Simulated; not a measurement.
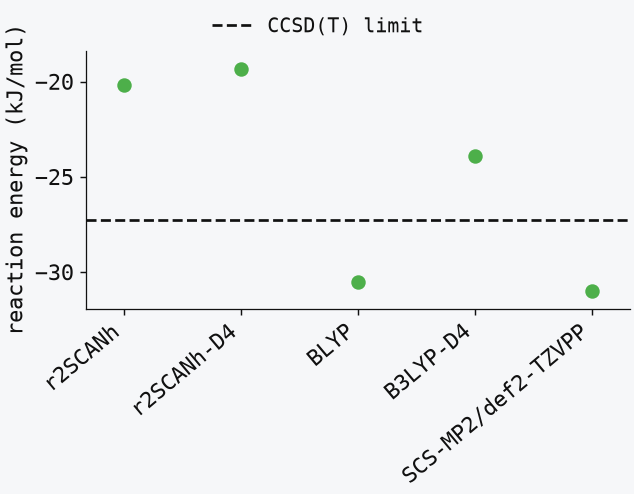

Electronic reaction energy of C₂H₂F₅InO ([F][In]([F])[O]CC(F)(F)F) + HI (I) → C₂H₂F₃I (FC(F)(F)CI) + InHOF₂ ([OH][In]([F])[F]) (SMILES in brackets) at several levels (functionals in def2-TZVPP unless a basis is named), isolated molecules at PBE0-D4 triple-zeta geometries, minima by their frequencies, no zero-point or thermal terms. The line is frozen-core CCSD(T) at the basis limit (MP2 extrapolated from triple and quadruple zeta, plus CCSD(T) less MP2 in a smaller set). No dispersion term is added to r2SCANh and BLYP. The distance of SCS-MP2/def2-TZVPP to the limit includes basis error. Core potentials past Kr. The limit lies 4.5 kJ/mol from CCSD(T)/def2-TZVPP, so the line itself is uncertain by a part of that.

What do zero-point energy and temperature add?

Zero-point change 8.9 kJ/mol; at 298.15 K and 1 bar the CCSD(T) limit plus thermal terms gives an enthalpy of reaction of −20.7 and a free energy of −29.3 kJ/mol (harmonic PBE0-D4 modes, ideal gas).

Give the values.

| level | kJ/mol | less CCSD(T) limit |
| --- | --- | --- |
| r2SCANh | −20.2 | 7.1 |
| r2SCANh-D4 | −19.3 | 7.9 |
| BLYP | −30.5 | −3.2 |
| B3LYP-D4 | −23.9 | 3.4 |
| SCS-MP2/def2-TZVPP | −31.0 | −3.7 |
| CCSD(T) limit | −27.3 | 0.0 |

Caveats: outer-core shells are correlated without core-valence functions, which makes the correlated values less sure; spin-orbit coupling is left out, and with In and I it can shift these values; one conformer of each flexible molecule.
